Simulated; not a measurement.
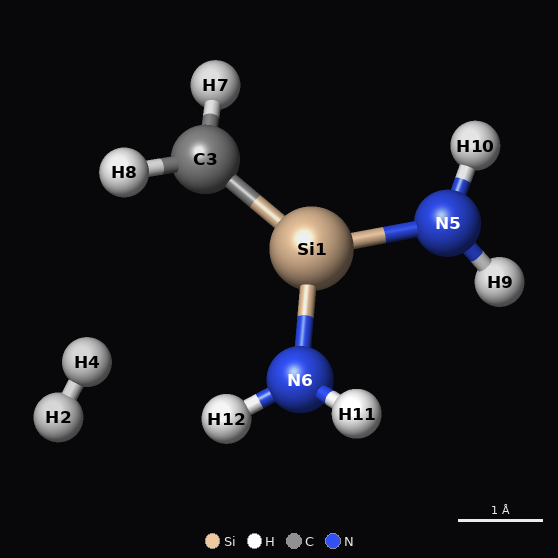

Atoms carry their numbers in the input. Computed geometry: PBE0-D4/def2-TZVP optimisation. No frequency run is at hand to confirm it as a minimum.

Which atoms are bonded, and how long are the bonds?

| bond | length (Å) |
| --- | --- |
| Si1–C3 | 1.692 |
| Si1–N5 | 1.692 |
| Si1–N6 | 1.691 |
| H2–H4 | 0.750 |
| C3–H7 | 1.083 |
| C3–H8 | 1.083 |
| N5–H9 | 1.006 |
| N5–H10 | 1.005 |
| N6–H11 | 1.006 |
| N6–H12 | 1.005 |

The PBE0-D4/def2-TZVP run behind this (12 atoms in its input) took 40 s of wall time on 4 threads of Arm Neoverse V1. The host was shared with other jobs. The program was a development build.
